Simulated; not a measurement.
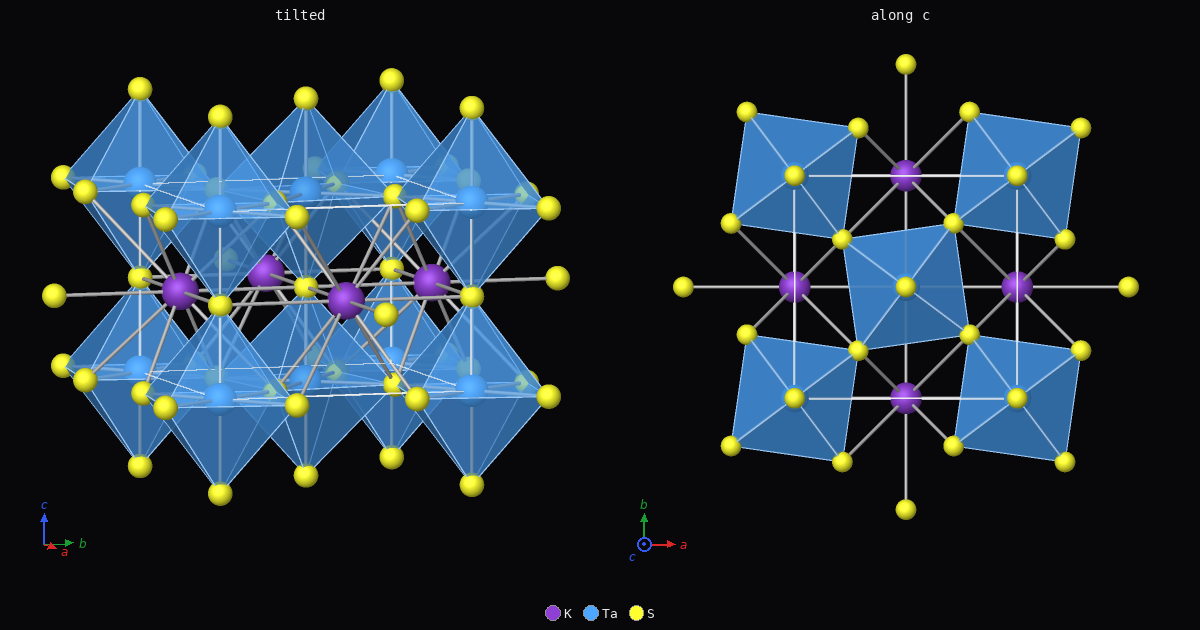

A polyhedral rendering, viewed slightly off an axis and along the c axis. The conventional unit cell is drawn as a box. Some atoms of the next cells are drawn as well.

KTaS3, space group P4/mbm (No. 127), a = 6.822 Å, b = 6.822 Å, c = 4.894 Å, α = 90.00°, β = 90.00°, γ = 90.00°. It goes back to a structure type filled with these elements by a generator (whether the compound takes this form wasn't checked). Earlier steps of the study, as a rule a relaxation of our own, may have changed the cell and positions, so they can lie some per cent off the listed ones. It went into a calculation with the program.

This one geometry was computed with an electronic-structure code (DFT, plane waves, PAW) at three levels of theory: LDA, PBE and r2SCAN.

### Which level gives the highest pressure at this volume, and what does that say about its equilibrium volume?

Highest: PBE (0.0 GPa), which points to the largest equilibrium volume. Lowest, with the smallest volume: LDA (-5.2 GPa). Levels within 0.5 GPa of each other can't be told apart.

### How does the band gap change with the level of theory?

All levels give a metal.

### Collect the results in a table.

| level | cutoff (eV) | k-mesh of the run's cell | gap (eV) | pressure (GPa) |
| --- | --- | --- | --- | --- |
| LDA | 420 | 6×6×8 | metal | -5.2 |
| PBE | 420 | 6×6×8 | metal | 0.0 |
| r2SCAN | 500 | 6×6×8 | metal | -1.3 |

Gaps are taken on the k-mesh, the band path or extra points of each run.

Wall-clock times with 10 atoms in the input: PBE single point, 7.9 min; LDA single point, 8.5 min; r2SCAN single point, 13 min. They ran on one thread of Intel Xeon at 2.5 GHz (Skylake/Cascade Lake). Launch command: `dft run input.yaml --threads 1 --pin off --max-ram 2560MiB --backend cpu --events-out ev --progress --plain --runs-dir out`. Each time covers all that its run computed. The hosts were shared, and the program was a development build.
